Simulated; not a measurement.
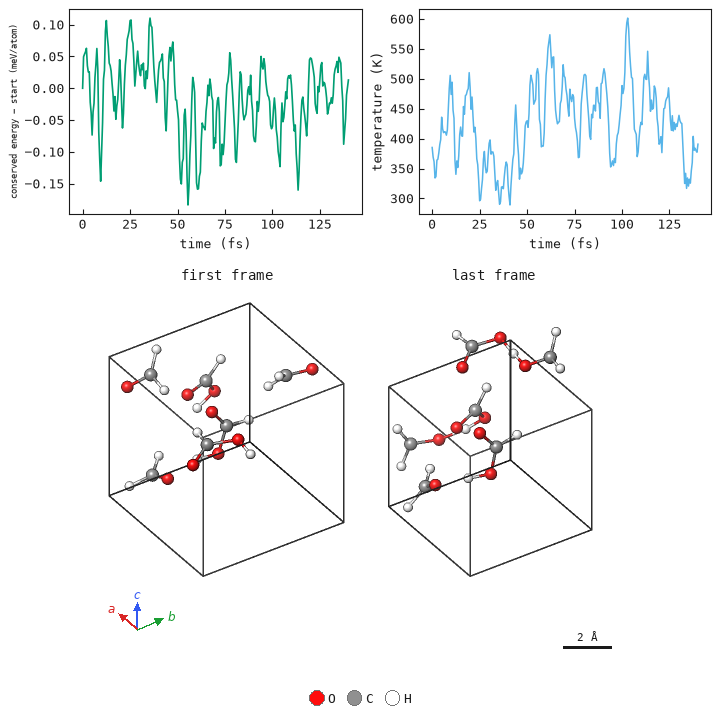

Molecular dynamics of a periodic cell with 3 H2CO + 3 HCOOH at 1.018 g/cm³, 140 fs long. It starts from the last geometry of an earlier run, with fresh velocities. The picture is a ball-and-stick view of the simulation cell, seen from a free direction.

Level of theory: DFT LDA, scalar-relativistic, plane waves, PAW. Set-up: plane-wave cutoff 420 eV; k-point mesh 1 × 1 × 1; Fermi-Dirac smearing 0.02 eV; low-accuracy preset; Langevin thermostat and barostat (NPT); set temperature 400 K; time step 0.5 fs; friction 0.05 per fs; target pressure 5 GPa.

Check the integration.

The conserved quantity stays between −0.18 and 0.11 meV per atom of its start. A straight-line fit has a slope that amounts to −0.041 meV per atom over 140 fs (under 0.1 % of the mean kinetic energy), and the ripple about it is 0.7 % of the kinetic energy's fluctuation. With a drift under 2 % and a ripple under 7 %, the integration is accurate. The mean temperature in the second half is 440 K (standard deviation 57 K). The potential energy still changes at the end, so equilibrium isn't shown. The potential energy in the second half lies on average 25.4 meV per atom above the first frame. The mean pressure there is 4.7 GPa. The volume ends −35.4 % from the start.

Limits of the set-up: the program's low-accuracy preset was used; the periodic images lie only 7.2 Å apart, so the values are limited by the cell's size.

The run took 7.7 min on 1 thread of Intel(R) Xeon(R) Platinum 8259CL CPU @ 2.50GHz (Skylake/Cascade Lake) (shared host), peak memory 0.47 GiB.
